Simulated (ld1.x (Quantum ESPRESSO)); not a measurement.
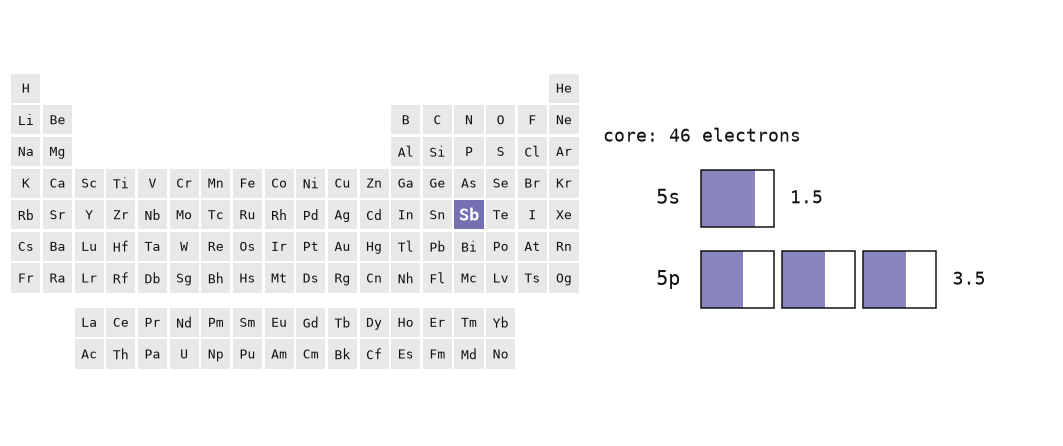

Figure 1. Left, the place of antimony in the periodic table; right, the valence shells of the reference configuration: a box for each of the 2l + 1 orbitals, shaded by the share of the shell that is filled, with the electron count at the right.

# Sb: pseudopotential generation (part 1 of 2)

Antimony (Sb, Z = 51), core [Kr] 4d10, reference valence 5s1.5 5p3.5, valence charge 5. Computed at this level: TM potential, PBE, scalar-relativistic, made with ld1.x (Quantum ESPRESSO) 7.5.

Input file:
```
 &input
   title='Sb', zed=51., rel=1, dft='PBE', iswitch=3,
   config='[Kr] 4d10 5s1.5 5p3.5 5d-2',
   nld=3, rlderiv=2.90, eminld=-3.0, emaxld=5.0, deld=0.02
 /
 &inputp
   pseudotype=2, tm=.true., lloc=1,
   nlcc=.true., rcore=1.40,
   file_pseudopw='Sb.UPF', file_wfcaegen='ae.wfc', file_wfcncgen='nc.wfc', file_beta='beta', file_chi='chi'
 /
3
5S  1  0   1.50   0.00  1.62  1.62  0.0
5D  3  2  -2.00  -0.15  2.38  2.38  0.0
5P  2  1   3.50   0.00  2.66  2.66  0.0
 &test
   configts(1)='5s1.5 5p3.5'
 /
```

Input of the test run:
```
 &input
   title='Sb', zed=51., rel=1, dft='PBE', iswitch=2,
   config='[Kr] 4d10 5s1.5 5p3.5 5d-2'
 /
 &test
   file_pseudo='Sb.UPF', nconf=8,
   configts(1)='5s1.5 5p3.5',
   configts(2)='5s2 5p3',
   configts(3)='5s2 5p2',
   configts(4)='5s2 5p1',
   configts(5)='5s1 5p0',
   configts(6)='5s2 5p2.5',
   configts(7)='5s0 5p5',
   configts(8)='5s1 5p3'
 /
```

Command:
```bash
ld1.x < Sb.in > Sb.out
```

The program's output:
```
     Program LD1 v.7.5
     --------------------------- All-electron run ----------------------------

     Sb
     scalar relativistic calculation

     atomic number is 51.00
     dft =PBE   lsd =0 sic =0 latt =0  beta=0.20 tr2=1.0E-14
     Exchange-correlation= PBE
                           (   1   4   3   4   0   0   0)
     mesh =1243 r(mesh) =  98.80758 a.u. xmin = -7.00 dx = 0.01250
     1 Ry =  13.60569312 eV, c = 137.03599908

     n l     nl                  e(Ry)          e(Ha)          e(eV)
     1 0     1S 1( 2.00)     -2227.4907     -1113.7454    -30306.5551
     2 0     2S 1( 2.00)      -339.0039      -169.5020     -4612.3836
     2 1     2P 1( 6.00)      -304.3381      -152.1691     -4140.7313
     3 0     3S 1( 2.00)       -66.5072       -33.2536      -904.8770
     3 1     3P 1( 6.00)       -55.2081       -27.6041      -751.1449
     4 0     4S 1( 2.00)       -10.9937        -5.4969      -149.5775
     4 1     4P 1( 6.00)        -7.5355        -3.7678      -102.5263
     3 2     3D 1(10.00)       -37.9705       -18.9852      -516.6149
     4 2     4D 1(10.00)        -2.5149        -1.2574       -34.2166
     5 0     5S 1( 1.50)        -0.9728        -0.4864       -13.2362
     5 1     5P 1( 3.50)        -0.3765        -0.1883        -5.1227

     final scf error:  9.7E-15 reached in  25 iterations

     Etot =  -12962.611956 Ry,   -6481.305978 Ha, -176365.320352 eV

     Ekin =   13557.692406 Ry,    6778.846203 Ha,  184461.802330 eV
     Encl =  -31348.429669 Ry,  -15674.214834 Ha, -426517.113962 eV
     Eh   =    5168.277289 Ry,    2584.138644 Ha,   70317.994764 eV
     Exc  =    -340.151982 Ry,    -170.075991 Ha,   -4628.003484 eV

     normalization and overlap integrals

     s(1S/1S) =  1.000000  <r> =   0.0284  <r2> =    0.0011  r(max) =   0.0184
     s(2S/2S) =  1.000000  <r> =   0.1226  <r2> =    0.0177  r(max) =   0.1034
     s(2P/2P) =  1.000000  <r> =   0.1071  <r2> =    0.0140  r(max) =   0.0826
     s(3S/3S) =  1.000000  <r> =   0.3305  <r2> =    0.1249  r(max) =   0.2991
     s(3P/3P) =  1.000000  <r> =   0.3288  <r2> =    0.1254  r(max) =   0.2918
     s(4S/4S) =  1.000000  <r> =   0.7908  <r2> =    0.7071  r(max) =   0.7266
     s(4P/4P) =  1.000000  <r> =   0.8522  <r2> =    0.8289  r(max) =   0.7639
     s(3D/3D) =  1.000000  <r> =   0.3054  <r2> =    0.1106  r(max) =   0.2449
     s(4D/4D) =  1.000000  <r> =   1.0288  <r2> =    1.2507  r(max) =   0.8442
     s(5S/5S) =  1.000000  <r> =   2.2139  <r2> =    5.5797  r(max) =   1.8789
     s(5P/5P) =  1.000000  <r> =   2.8808  <r2> =    9.6542  r(max) =   2.3237

     ------------------------ End of All-electron run ------------------------

     --------------------- Generating NC pseudopotential ---------------------

      Generating local pot.: lloc=1, matching radius rcloc =   2.6600

      Computing core charge for nlcc:

       r > 1.41 : true rho core
       r < 1.41 : rho core = a sin(br)/r    a=   9.50  b=   1.89

      Integrated core pseudo-charge :   9.52

      Wfc   5S  rcut= 1.638  Using Troullier-Martins method

      Wfc   5D  rcut= 2.383  Using Troullier-Martins method

     ------------------- End of pseudopotential generation -------------------

     --------------------------- All-electron run ----------------------------

     Sb
     scalar relativistic calculation

     atomic number is 51.00
     dft =PBE   lsd =0 sic =0 latt =0  beta=0.20 tr2=1.0E-14
     Exchange-correlation= PBE
                           (   1   4   3   4   0   0   0)
     mesh =1243 r(mesh) =  98.80758 a.u. xmin = -7.00 dx = 0.01250
     1 Ry =  13.60569312 eV, c = 137.03599908

     n l     nl                  e(Ry)          e(Ha)          e(eV)
     1 0     1S 1( 2.00)     -2227.4907     -1113.7454    -30306.5551
     2 0     2S 1( 2.00)      -339.0039      -169.5020     -4612.3836
     2 1     2P 1( 6.00)      -304.3381      -152.1691     -4140.7313
     3 0     3S 1( 2.00)       -66.5072       -33.2536      -904.8770
     3 1     3P 1( 6.00)       -55.2081       -27.6041      -751.1449
     4 0     4S 1( 2.00)       -10.9937        -5.4969      -149.5775
     4 1     4P 1( 6.00)        -7.5355        -3.7678      -102.5263
     3 2     3D 1(10.00)       -37.9705       -18.9852      -516.6149
     4 2     4D 1(10.00)        -2.5149        -1.2574       -34.2166
     5 0     5S 1( 1.50)        -0.9728        -0.4864       -13.2362
     5 1     5P 1( 3.50)        -0.3765        -0.1883        -5.1227

     final scf error:  9.7E-15 reached in  25 iterations

     Etot =  -12962.611956 Ry,   -6481.305978 Ha, -176365.320352 eV

     Ekin =   13557.692406 Ry,    6778.846203 Ha,  184461.802330 eV
     Encl =  -31348.429669 Ry,  -15674.214834 Ha, -426517.113962 eV
     Eh   =    5168.277289 Ry,    2584.138644 Ha,   70317.994764 eV
     Exc  =    -340.151982 Ry,    -170.075991 Ha,   -4628.003484 eV

     normalization and overlap integrals

     s(1S/1S) =  1.000000  <r> =   0.0284  <r2> =    0.0011  r(max) =   0.0184
     s(2S/2S) =  1.000000  <r> =   0.1226  <r2> =    0.0177  r(max) =   0.1034
     s(2P/2P) =  1.000000  <r> =   0.1071  <r2> =    0.0140  r(max) =   0.0826
     s(3S/3S) =  1.000000  <r> =   0.3305  <r2> =    0.1249  r(max) =   0.2991
     s(3P/3P) =  1.000000  <r> =   0.3288  <r2> =    0.1254  r(max) =   0.2918
     s(4S/4S) =  1.000000  <r> =   0.7908  <r2> =    0.7071  r(max) =   0.7266
     s(4P/4P) =  1.000000  <r> =   0.8522  <r2> =    0.8289  r(max) =   0.7639
     s(3D/3D) =  1.000000  <r> =   0.3054  <r2> =    0.1106  r(max) =   0.2449
     s(4D/4D) =  1.000000  <r> =   1.0288  <r2> =    1.2507  r(max) =   0.8442
     s(5S/5S) =  1.000000  <r> =   2.2139  <r2> =    5.5797  r(max) =   1.8789
     s(5P/5P) =  1.000000  <r> =   2.8808  <r2> =    9.6542  r(max) =   2.3237

     ------------------------ End of All-electron run ------------------------

     Computing logarithmic derivative in   2.89199
     Computing logarithmic derivative in   2.89199
     Computing the partial wave expansion
     R is outside the sphere for l=    0 j= 0.00
       no projector for channel:   1
     R is outside the sphere for l=    2 j= 0.00

     ---------------------- Testing the pseudopotential ----------------------

     Sb
     scalar relativistic calculation

     atomic number is 51.00   valence charge is  5.00
     dft =PBE   lsd =0 sic =0 latt =0  beta=0.20 tr2=1.0E-14
     mesh =1243 r(mesh) =  98.80758 xmin = -7.00 dx = 0.01250

     n l     nl             e AE (Ry)        e PS (Ry)    De AE-PS (Ry)
     1 0     5S   1( 1.50)       -0.97284       -0.97284        0.00000
     2 1     5P   1( 3.50)       -0.37651       -0.37651        0.00000

     eps = 3.8E-15  iter =  9

     Etot =  -12962.611956 Ry,   -6481.305978 Ha, -176365.320352 eV
     Etotps =   -23.526426 Ry,     -11.763213 Ha,    -320.093334 eV

     Ekin =       3.296171 Ry,       1.648085 Ha,      44.846688 eV
     Encl =     -18.989414 Ry,      -9.494707 Ha,    -258.364141 eV
     Ehrt =       8.437549 Ry,       4.218775 Ha,     114.798707 eV
     Ecxc =     -16.079082 Ry,      -8.039541 Ha,    -218.767057 eV
     (Ecc =     -12.832020 Ry,      -6.416010 Ha,    -174.588522 eV)
     Epseu=      -0.191650 Ry,      -0.095825 Ha,      -2.607530 eV

     ---------------------- End of pseudopotential test ----------------------
```

Output of the test run (extracts):
```
     ---------------------- Testing the pseudopotential ----------------------

     Sb
     scalar relativistic calculation

     atomic number is 51.00   valence charge is  5.00
     dft =PBE   lsd =0 sic =0 latt =0  beta=0.20 tr2=1.0E-14
     mesh =1243 r(mesh) =  98.80758 xmin = -7.00 dx = 0.01250

     n l     nl             e AE (Ry)        e PS (Ry)    De AE-PS (Ry)
     1 0     5S   1( 1.50)       -0.97284       -0.97284        0.00000
     2 1     5P   1( 3.50)       -0.37651       -0.37651        0.00000

     eps = 3.8E-15  iter =  9

     Etot =  -12962.611956 Ry,   -6481.305978 Ha, -176365.320352 eV
     Etotps =   -23.526426 Ry,     -11.763213 Ha,    -320.093334 eV

     Ekin =       3.296171 Ry,       1.648085 Ha,      44.846688 eV
     Encl =     -18.989414 Ry,      -9.494707 Ha,    -258.364141 eV
     Ehrt =       8.437549 Ry,       4.218775 Ha,     114.798707 eV
     Ecxc =     -16.079082 Ry,      -8.039541 Ha,    -218.767057 eV
     (Ecc =     -12.832020 Ry,      -6.416010 Ha,    -174.588522 eV)
     Epseu=      -0.191650 Ry,      -0.095825 Ha,      -2.607530 eV

     ---------------------- End of pseudopotential test ----------------------

     ---------------------- Testing the pseudopotential ----------------------

     Sb
     scalar relativistic calculation

     atomic number is 51.00   valence charge is  5.00
     dft =PBE   lsd =0 sic =0 latt =0  beta=0.20 tr2=1.0E-14
     mesh =1243 r(mesh) =  98.80758 xmin = -7.00 dx = 0.01250

     n l     nl             e AE (Ry)        e PS (Ry)    De AE-PS (Ry)
     1 0     5S   1( 2.00)       -0.94302       -0.94246       -0.00056
     2 1     5P   1( 3.00)       -0.35484       -0.35484        0.00000

     eps = 1.1E-15  iter =  9

     Etot =  -12962.908074 Ry,   -6481.454037 Ha, -176369.349231 eV
     Etotps =   -23.822425 Ry,     -11.911213 Ha,    -324.120607 eV
     dEtot_ae =      -0.296117 Ry
     dEtot_ps =      -0.295999 Ry,   Delta E=      -0.000118 Ry

     Ekin =       3.166783 Ry,       1.583392 Ha,      43.086282 eV
     Encl =     -19.141968 Ry,      -9.570984 Ha,    -260.439736 eV
     Ehrt =       8.560757 Ry,       4.280378 Ha,     116.475032 eV
     Ecxc =     -16.149880 Ry,      -8.074940 Ha,    -219.730312 eV
     (Ecc =     -12.832020 Ry,      -6.416010 Ha,    -174.588522 eV)
     Epseu=      -0.258118 Ry,      -0.129059 Ha,      -3.511873 eV

     ---------------------- End of pseudopotential test ----------------------

     ---------------------- Testing the pseudopotential ----------------------

     Sb
     scalar relativistic calculation

     atomic number is 51.00   valence charge is  5.00
     dft =PBE   lsd =0 sic =0 latt =0  beta=0.20 tr2=1.0E-14
     mesh =1243 r(mesh) =  98.80758 xmin = -7.00 dx = 0.01250

     n l     nl             e AE (Ry)        e PS (Ry)    De AE-PS (Ry)
     1 0     5S   1( 2.00)       -1.51689       -1.51659       -0.00031
     2 1     5P   1( 2.00)       -0.88146       -0.88157        0.00011

     eps = 3.6E-15  iter = 11

     Etot =  -12962.296789 Ry,   -6481.148394 Ha, -176361.032276 eV
     Etotps =   -23.211008 Ry,     -11.605504 Ha,    -315.801852 eV
     dEtot_ae =       0.315168 Ry
     dEtot_ps =       0.315418 Ry,   Delta E=      -0.000250 Ry

     Ekin =       2.798439 Ry,       1.399220 Ha,      38.074704 eV
     Encl =     -16.028850 Ry,      -8.014425 Ha,    -218.083619 eV
     Ehrt =       5.967091 Ry,       2.983545 Ha,      81.186407 eV
     Ecxc =     -15.683980 Ry,      -7.841990 Ha,    -213.391414 eV
     (Ecc =     -12.832020 Ry,      -6.416010 Ha,    -174.588522 eV)
     Epseu=      -0.263708 Ry,      -0.131854 Ha,      -3.587930 eV

     ---------------------- End of pseudopotential test ----------------------

     ---------------------- Testing the pseudopotential ----------------------

     Sb
     scalar relativistic calculation

     atomic number is 51.00   valence charge is  5.00
     dft =PBE   lsd =0 sic =0 latt =0  beta=0.20 tr2=1.0E-14
     mesh =1243 r(mesh) =  98.80758 xmin = -7.00 dx = 0.01250

     n l     nl             e AE (Ry)        e PS (Ry)    De AE-PS (Ry)
     1 0     5S   1( 2.00)       -2.16204       -2.16429        0.00225
     2 1     5P   1( 1.00)       -1.47592       -1.47787        0.00195

     eps = 1.8E-15  iter =  7

     Etot =  -12961.123165 Ry,   -6480.561582 Ha, -176345.064311 eV
     Etotps =   -22.036287 Ry,     -11.018144 Ha,    -299.818962 eV
     dEtot_ae =       1.488791 Ry
     dEtot_ps =       1.490139 Ry,   Delta E=      -0.001347 Ry

     Ekin =       2.195873 Ry,       1.097937 Ha,      29.876375 eV
     Encl =     -12.469541 Ry,      -6.234771 Ha,    -169.656751 eV
     Ehrt =       3.641193 Ry,       1.820597 Ha,      49.540957 eV
     Ecxc =     -15.140021 Ry,      -7.570010 Ha,    -205.990476 eV
     (Ecc =     -12.832020 Ry,      -6.416010 Ha,    -174.588522 eV)
     Epseu=      -0.263792 Ry,      -0.131896 Ha,      -3.589066 eV

     ---------------------- End of pseudopotential test ----------------------
```

(Continued in part 2.) Outcome of the run: generated, with a ghost state.

The calculation behind this took 1.1 s on one thread (processor not recorded).
